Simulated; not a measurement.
## CH$_{5}$AlF$_{2}$: nudged elastic band (part 2 of 2)

Continued. System: CH$_{5}$AlF$_{2}$. Method: RKS r2SCAN/def2-SVP. It belongs to a series of runs on one base structure; here: band between the two ends.

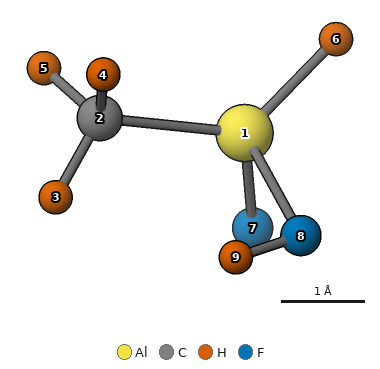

**Figure 1.** The structure as given in the input (ball-and-stick view, seen at a tilt; atoms are numbered from 1 in the order of the input). Sticks mark near contacts.

### The last band as extended XYZ, continued
```
9
Properties=species:S:1:pos:R:3:forces:R:3 image=6 energy=-13142.23185
Al   -0.1398   -0.5068   -0.1410   -0.0044  -0.0422  -0.0625
C     0.0357   -0.1624    2.4031    0.0201  -0.0075   0.0366
H    -0.9059    0.3520    2.1632    0.0040  -0.0369  -0.0708
H    -0.0299   -0.5362    3.4326   -0.0292   0.0864   0.0983
H     0.8949    0.5138    2.3112    0.0022  -0.0115  -0.0093
H     1.0074    0.4575   -0.5919   -0.0010   0.0150   0.0399
F    -1.7314   -0.0331   -0.2496   -0.0123   0.0189   0.0418
F     0.1387   -2.1510   -0.0020   -0.0110  -0.0369  -0.1421
H     0.1875   -1.0936    1.8245    0.0316   0.0148   0.0680
9
Properties=species:S:1:pos:R:3:forces:R:3 image=7 energy=-13142.26482
Al   -0.2012   -0.4559   -0.1426   -0.0074  -0.0112  -0.0022
C     0.0998   -0.2385    2.4037   -0.0100   0.0148  -0.0022
H    -0.8541    0.1112    1.9692    0.0095   0.0074  -0.0054
H    -0.0501   -0.2266    3.4918    0.0034  -0.0181   0.0045
H     0.9234    0.4425    2.1513    0.0081  -0.0056   0.0254
H     1.0109    0.4537   -0.5314   -0.0048  -0.0010  -0.0054
F    -1.7578    0.1433   -0.1670   -0.0031   0.0005  -0.0052
F    -0.0477   -2.1149   -0.1372    0.0058  -0.0023   0.0121
H     0.3338   -1.2745    2.1124   -0.0015   0.0153  -0.0215
9
Properties=species:S:1:pos:R:3:forces:R:3 image=8 energy=-13142.25760
Al   -0.1205   -0.4732   -0.1522    0.0027  -0.0009  -0.0001
C     0.0196   -0.2196    2.4136   -0.0007   0.0102  -0.0037
H    -0.9786    0.2250    2.3120    0.0013  -0.0012   0.0079
H     0.2821   -0.3029    3.4768    0.0001  -0.0056   0.0000
H     0.7829    0.4235    1.9460   -0.0047   0.0007  -0.0035
H     1.1207    0.3677   -0.6014    0.0010  -0.0012   0.0005
F    -1.6398    0.2068   -0.1225    0.0005   0.0009  -0.0007
F    -0.0464   -2.1394   -0.1330    0.0000  -0.0015  -0.0001
H     0.0371   -1.2475    2.0110   -0.0001  -0.0014  -0.0002
9
Properties=species:S:1:pos:R:3:forces:R:3 image=9 energy=-13142.26187
Al   -0.0569   -0.4913   -0.1559    0.0017   0.0021   0.0062
C    -0.0345   -0.2069    2.4225    0.0005  -0.0040   0.0024
H    -1.0328    0.1691    2.6737   -0.0001   0.0036  -0.0048
H     0.5775   -0.3455    3.3234   -0.0040   0.0005   0.0029
H     0.4917    0.5406    1.8037    0.0068  -0.0018   0.0005
H     1.2471    0.2645   -0.5819   -0.0046   0.0004  -0.0031
F    -1.5345    0.2725   -0.1772   -0.0018  -0.0024  -0.0006
F    -0.0787   -2.1601   -0.1108    0.0009  -0.0005  -0.0044
H    -0.1218   -1.2026    1.9528    0.0006   0.0021   0.0009
9
Properties=species:S:1:pos:R:3:forces:R:3 image=10 energy=-13142.25200
Al   -0.0252   -0.5131   -0.1683   -0.0157  -0.0004   0.0070
C    -0.0519   -0.1939    2.4325   -0.0002   0.0289  -0.0027
H    -1.0040   -0.0264    2.9510    0.0051  -0.0034  -0.0024
H     0.7823   -0.2617    3.1414    0.0025  -0.0115   0.0092
H     0.1331    0.6764    1.7823    0.0001  -0.0081  -0.0082
H     1.3704    0.1202   -0.4883   -0.0019   0.0039   0.0032
F    -1.4238    0.3776   -0.3056    0.0084  -0.0054  -0.0051
F    -0.2028   -2.1724   -0.1076    0.0030   0.0024  -0.0081
H    -0.1210   -1.1665    1.9128   -0.0012  -0.0066   0.0070
```

This output came from the following input.

### Input
```yaml
crystal:
  periodic: [false, false, false]
  atoms:
    - { symbol: Al, position_ang: [0.055328, -0.070219, 0.275684] }
    - { symbol: C, position_ang: [0.034721, 0.188397, 2.220016] }
    - { symbol: H, position_ang: [-0.891962, -0.156447, 2.715966] }
    - { symbol: H, position_ang: [0.891754, -0.279046, 2.736945] }
    - { symbol: H, position_ang: [0.0989, 1.266244, 2.455188] }
    - { symbol: H, position_ang: [1.36728, -0.009855, -0.607771] }
    - { symbol: F, position_ang: [-1.397715, 0.206373, -0.518886] }
    - { symbol: F, position_ang: [-0.207458, -2.106617, 0.492517] }
    - { symbol: H, position_ang: [-0.493749, -2.19853, 1.380542] }
basis:
  gaussian: { orbitals: def2-SVP }
hamiltonian:
  xc: r2scan
neb:
  order_check: false
  images: 9
  f_tol: 0.05
  max_iterations: 60
  final_atoms:
    - { symbol: Al, position_ang: [-0.02523234, -0.51305178, -0.16825323] }
    - { symbol: C, position_ang: [-0.05190932, -0.19391024, 2.43246741] }
    - { symbol: H, position_ang: [-1.00401256, -0.02635076, 2.95096222] }
    - { symbol: H, position_ang: [0.7823369, -0.26169276, 3.14139353] }
    - { symbol: H, position_ang: [0.133147, 0.67644259, 1.78231315] }
    - { symbol: H, position_ang: [1.37036122, 0.12023153, -0.48827618] }
    - { symbol: F, position_ang: [-1.42379804, 0.377556, -0.30562086] }
    - { symbol: F, position_ang: [-0.20280433, -2.17239594, -0.10758033] }
    - { symbol: H, position_ang: [-0.12098952, -1.16652864, 1.91279528] }
  initial_path:
    images:
      - { positions_ang: [[0.055328, -0.070219, 0.275684], [0.034721, 0.188397, 2.220016], [-0.891962, -0.156447, 2.715966], [0.891754, -0.279046, 2.736945], [0.0989, 1.266244, 2.455188], [1.36728, -0.009855, -0.607771], [-1.397715, 0.206373, -0.518886], [-0.207458, -2.106617, 0.492517], [-0.493749, -2.19853, 1.380542]] }
      - { positions_ang: [[0.04461546, -0.05933211, 0.21969166], [0.0267408, 0.15358509, 2.23911607], [-0.91440136, -0.18427555, 2.71018934], [0.86644914, -0.36075781, 2.72905007], [0.12313233, 1.2211229, 2.49882986], [1.36483873, -0.01156115, -0.64226909], [-1.41000722, 0.1581167, -0.58580447], [-0.21489763, -2.06130771, 0.52336312], [-0.42937126, -2.01529035, 1.45803445]] }
      - { positions_ang: [[0.03390293, -0.04844523, 0.16369932], [0.0187606, 0.11877319, 2.25821614], [-0.93684071, -0.21210409, 2.70441268], [0.84114427, -0.44246961, 2.72115515], [0.14736466, 1.17600179, 2.54247172], [1.36239746, -0.0132673, -0.67676718], [-1.42229943, 0.1098604, -0.65272295], [-0.22233725, -2.01599842, 0.55420924], [-0.36499353, -1.83205071, 1.53552689]] }
      - { positions_ang: [[0.02319039, -0.03755834, 0.10770698], [0.0107804, 0.08396128, 2.27731621], [-0.95928007, -0.23993264, 2.69863602], [0.81583941, -0.52418142, 2.71326022], [0.17159699, 1.13088069, 2.58611358], [1.35995619, -0.01497346, -0.71126528], [-1.43459165, 0.0616041, -0.71964142], [-0.22977688, -1.97068913, 0.58505536], [-0.30061579, -1.64881106, 1.61301934]] }
      - { positions_ang: [[0.01247785, -0.02667146, 0.05171464], [0.0028002, 0.04914937, 2.29641627], [-0.98171943, -0.26776119, 2.69285936], [0.79053455, -0.60589323, 2.70536529], [0.19582932, 1.08575958, 2.62975543], [1.35751492, -0.01667961, -0.74576337], [-1.44688386, 0.01334779, -0.78655989], [-0.2372165, -1.92537985, 0.61590148], [-0.23623806, -1.46557142, 1.69051179]] }
      - { positions_ang: [[0.00176532, -0.01578457, -0.00427771], [-0.00518, 0.01433746, 2.31551634], [-1.00415879, -0.29558974, 2.6870827], [0.76522968, -0.68760503, 2.69747037], [0.22006165, 1.04063848, 2.67339729], [1.35507365, -0.01838576, -0.78026146], [-1.45917608, -0.03490851, -0.85347837], [-0.24465613, -1.88007056, 0.6467476], [-0.17186032, -1.28233177, 1.76800424]] }
      - { positions_ang: [[-0.00363421, -0.11523802, -0.03707281], [-0.01452586, -0.02731208, 2.33890656], [-1.00412954, -0.24174194, 2.7398586], [0.76865113, -0.60242258, 2.786255], [0.20267872, 0.9677993, 2.49518046], [1.35813117, 0.0093377, -0.7218644], [-1.45210047, 0.04758439, -0.74390687], [-0.23628577, -1.93853563, 0.49588201], [-0.16168616, -1.25917114, 1.79696245]] }
      - { positions_ang: [[-0.00903374, -0.21469146, -0.06986791], [-0.02387173, -0.06896162, 2.36229677], [-1.00410029, -0.18789415, 2.79263451], [0.77207257, -0.51724012, 2.87503964], [0.18529579, 0.89496012, 2.31696364], [1.36118868, 0.03706116, -0.66346735], [-1.44502486, 0.13007729, -0.63433536], [-0.22791541, -1.99700071, 0.34501642], [-0.151512, -1.23601052, 1.82592066]] }
      - { positions_ang: [[-0.01443327, -0.3141449, -0.10266302], [-0.03321759, -0.11061116, 2.38568698], [-1.00407105, -0.13404635, 2.84541041], [0.77549401, -0.43205767, 2.96382427], [0.16791286, 0.82212094, 2.13874681], [1.36424619, 0.06478462, -0.60507029], [-1.43794926, 0.2125702, -0.52476386], [-0.21954505, -2.05546579, 0.19415084], [-0.14133784, -1.21284989, 1.85487886]] }
      - { positions_ang: [[-0.01983281, -0.41359834, -0.13545812], [-0.04256346, -0.1522607, 2.40907719], [-1.0040418, -0.08019856, 2.89818631], [0.77891546, -0.34687521, 3.0526089], [0.15052993, 0.74928177, 1.96052998], [1.36730371, 0.09250807, -0.54667323], [-1.43087365, 0.2950631, -0.41519236], [-0.21117469, -2.11393087, 0.04328525], [-0.13116368, -1.18968927, 1.88383707]] }
      - { positions_ang: [[-0.02523234, -0.51305178, -0.16825323], [-0.05190932, -0.19391024, 2.43246741], [-1.00401256, -0.02635076, 2.95096222], [0.7823369, -0.26169276, 3.14139353], [0.133147, 0.67644259, 1.78231315], [1.37036122, 0.12023153, -0.48827618], [-1.42379804, 0.377556, -0.30562086], [-0.20280433, -2.17239594, -0.10758033], [-0.12098952, -1.16652864, 1.91279528]] }
```

Launched with:
```bash
dft run input.yaml --threads 2 --pin off --max-ram 3072MiB --backend cpu --events-out ev --progress --plain --runs-dir out
```

### Summary

- outcome: converged
- highest image above the start: 0.042 eV
- highest image above the end: 1.646 eV
- hardware: 2 threads of Intel Xeon (Granite Rapids), 32 GiB of memory available, shared host
- wall time: 4.4 min (CPU time 8.5 min)
- peak memory: 0.16 GiB

Whether the highest image is a saddle point, and of what order, was not checked.
